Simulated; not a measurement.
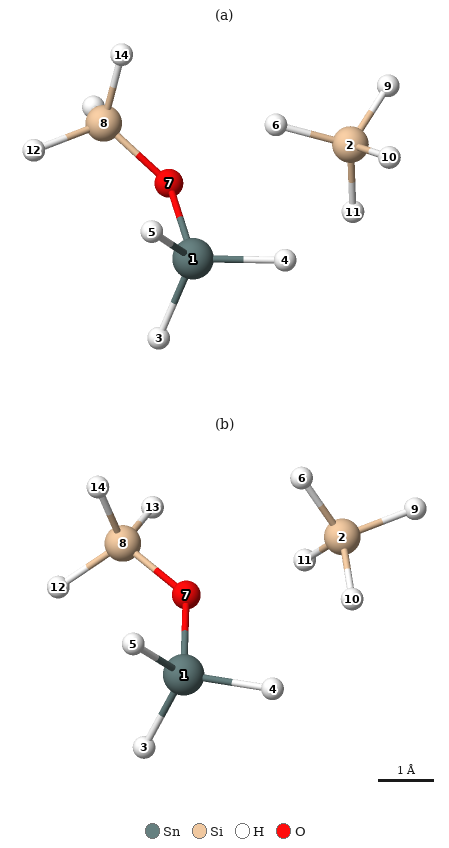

The structure of SnSi2H10O before (top) and after (bottom) a relaxation, at one scale.

A ball-and-stick model, seen at a tilt.

The run was meant to prepare an end point of a later path (reaction) calculation, from a guessed geometry; whether the relaxed structure still is that end point isn't judged here.

These are results of an electronic-structure code, RKS B3LYP-D4/def2-mTZVP, not measurements. (no spin polarisation; force threshold 0.03 eV/Å; at most 50 steps)

Summarise the run.

The energy falls by 5.33 kcal/mol in 32 accepted moves (33 points after the start). The largest force component goes from 0.79 to 0.028 eV/Å. The line search rejected the trial step at point 2 of the run, counted from 0. The forces were under the threshold at step 5 (counted from 0), but the run went on from there. The largest move after the best rigid fit is that of H11, 1.65 Å. Largest moves by element: H 1.65 Å, O 0.62 Å, Si 0.53 Å, Sn 0.51 Å. Near-neighbour distances that change, for instance: Si2–H6 1.442 → 1.480 Å, Sn1–O7 2.028 → 1.997 Å. Bond angles that change, for instance: H4–Sn1–O7 106.3° → 104.2°. Among other motions, groups turn about Sn1–O7 by about 25°. Cost: 2.9 min on 4 threads of Arm Neoverse N1, with other jobs on the host, peak memory 0.42 GiB.

Limits of the set-up: the start holds two separate molecules, 2.3 Å apart at their closest, whose relative position is a soft coordinate.
